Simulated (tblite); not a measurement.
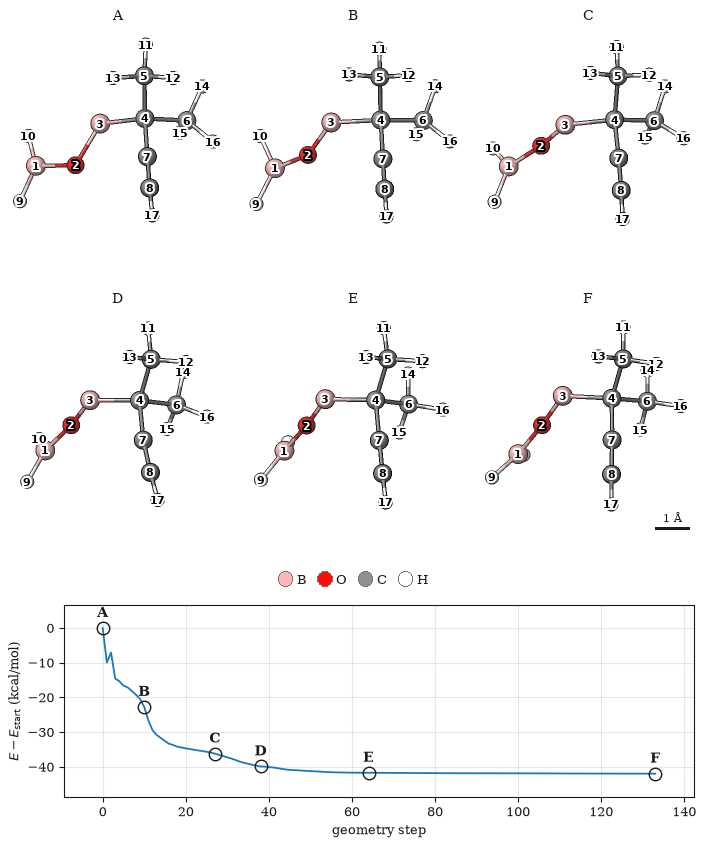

Frames of a relaxation of C5H9B2O (multiplicity 2), marked on the history of the run. The picture is a ball-and-stick view, seen from a free direction.

Theory: GFN2-xTB geometry optimisation, gas phase in tblite 0.8.0. 

Question: Describe the path.

Answer: After 133 geometry steps the energy has fallen by 42.0 kcal/mol. The atom that moves furthest after the best rigid fit is H10 (1.44 Å). By element the largest moves are H 1.44 Å, O 0.79 Å, B 0.52 Å, C 0.38 Å. Near-neighbour distances that change, for instance: O2–B3 1.439 → 1.257 Å, B1–O2 1.469 → 1.323 Å, C5–H13 1.130 → 1.087 Å, C6–H14 1.122 → 1.088 Å. Bond angles that change, for instance: B1–O2–B3 112.9° → 176.3°, O2–B3–C4 118.7° → 129.7°, H9–B1–H10 116.7° → 122.7°. Among other motions, groups turn about C4–C6 by about 40°, B3–C4 by about 40°. From step 0 to 10: O2 moves most (0.41 Å), energy −22.7 kcal/mol. From step 10 to 27: H10 moves most (0.55 Å), energy −13.4 kcal/mol. From step 27 to 38: H10 moves most (0.57 Å), energy −3.70 kcal/mol. From step 38 to 64: H10 moves most (0.41 Å), energy −1.82 kcal/mol. From step 64 to 133: H10 moves most (0.39 Å), energy −0.25 kcal/mol.

Run time: the GFN2-xTB geometry optimisation behind this (17 atoms in its input) took 0.68 s of wall time on one thread of Arm Neoverse V2, with a peak memory of 0.18 GiB. The host was shared with other jobs, which can slow a run.
